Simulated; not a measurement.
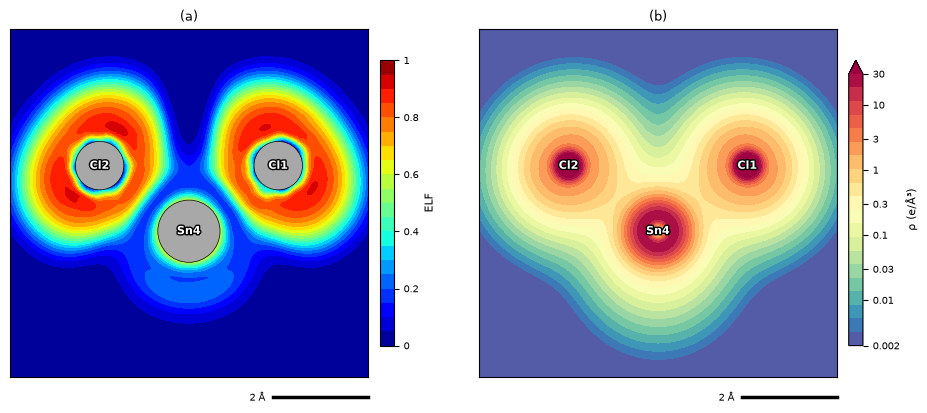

Figure. Cl3HSn (SMILES [Cl][SnH]([Cl])[Cl]). (a) electron localisation function; (b) electron density on the plane of atoms Cl1, Sn4 and Cl2. Grey discs cover the atomic cores in the ELF map.

Geometry: PBE0-D4/def2-SVP; core potentials replace the inner electrons of Sn.

These are results of an electronic-structure code, isolated molecule in a Gaussian basis; Kohn-Sham density functional theory, functional PBE0, not measurements.

The calculation's input:

```
crystal:
  periodic: [false, false, false]
  atoms:
    - symbol: Cl
      position_ang: [0.360539, -0.972145, 2.020485]
    - symbol: Cl
      position_ang: [-0.526122, 2.182413, 0.192556]
    - symbol: Cl
      position_ang: [-1.557221, -1.145851, -1.199874]
    - symbol: Sn
      position_ang: [0.156526, -0.023853, -0.095085]
    - symbol: H
      position_ang: [1.616179, -0.114364, -0.959482]
basis:
  gaussian:
    orbitals: def2-TZVPD
hamiltonian:
  xc: {name: PBE0}
output: {forces: true, orbitals: {seedname: orbitals}}
```

Command:

```sh
dft run input.yaml --threads 2 --pin off --max-ram 5220MiB --events-out events.jsonl --progress --plain --runs-dir runs
```

What do the fields say about this system?

Answer. The plane passes through Cl and Sn nuclei.
Sn–Cl (2.33 Å): the density is about 0.62 e/Å³ at the midpoint; the ELF peaks at about 0.80 in the valence shell of Cl, 0.9 Å from its nucleus, and drops to about 0.20 between the two atoms.
The ELF also peaks beside Cl2 and Cl1, away from the bonds: lone-pair regions.

The run behind this (5 atoms in its input) took 4.8 s of wall time on 2 threads of Intel Xeon 6975P-C (Granite Rapids). The host was shared with other jobs. The program was a development build.
